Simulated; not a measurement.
The compound is NaPaO2 (space group R-3m, No. 166), taken as the end point of a relaxation at fixed volume with the program, DFT PBEsol, scalar-relativistic, plane waves, PAW; the starting structure was generated, so it need not be a known form of this composition.

```xyz
12
Lattice="3.6404 0.0000 0.0000 -1.8202 3.1527 0.0000 0.0000 0.0000 22.7418" Properties=species:S:1:pos:R:3 pbc="T T T"
Na    1.8202    1.0509   18.9515
Pa    0.0000    0.0000    0.0000
O     0.0000    2.1018   21.9028
O     0.0000    0.0000   16.0002
Na    0.0000    2.1018    3.7903
Pa    1.8202    1.0509    7.5806
O     0.0000    0.0000    6.7416
O     1.8202    1.0509    0.8390
Na    0.0000    0.0000   11.3709
Pa    0.0000    2.1018   15.1612
O     1.8202    1.0509   14.3222
O     0.0000    2.1018    8.4196
```

Bonds are taken as O–Pa below 2.5 Å; Na is left out of the net, as the electropositive filling of the structure. The graph is simplified in the usual way: terminal and isolated atoms are pruned, two-connected atoms become edges.

Derive the underlying net.

The result is a binodal (3,6)-connected, two-periodic (layers) net: O is a 3-connected node; Pa is a 6-connected node, in the ratio 2:1. It is the kgd net, known from the layers of CdI2 (1T type). The layers lie parallel to (001).

```tsv
node	links	point symbol	coordination sequence
O	3	4³	3 12 9 24 15 36
Pa	6	4⁶·6⁶·8³	6 6 18 12 30 18
```

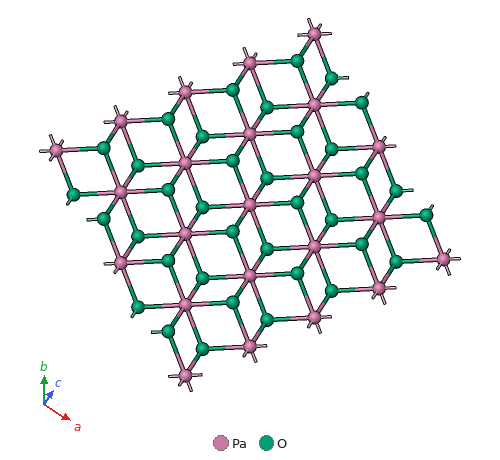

Nodes are coloured by topological kind. One layer is drawn. Edges to nodes outside the piece are drawn as stubs.

A run of the PBEsol fixed-volume relaxation behind this (4 atoms in its input) needed 23 s of wall time on 4 threads of Arm Neoverse V1, with a peak memory of 0.71 GiB. Command: `dft run input.yaml --threads 4 --pin off --max-ram 4096MiB --backend cpu --events-out ev --progress --plain --runs-dir out`. The host was shared, and the program was a development build.
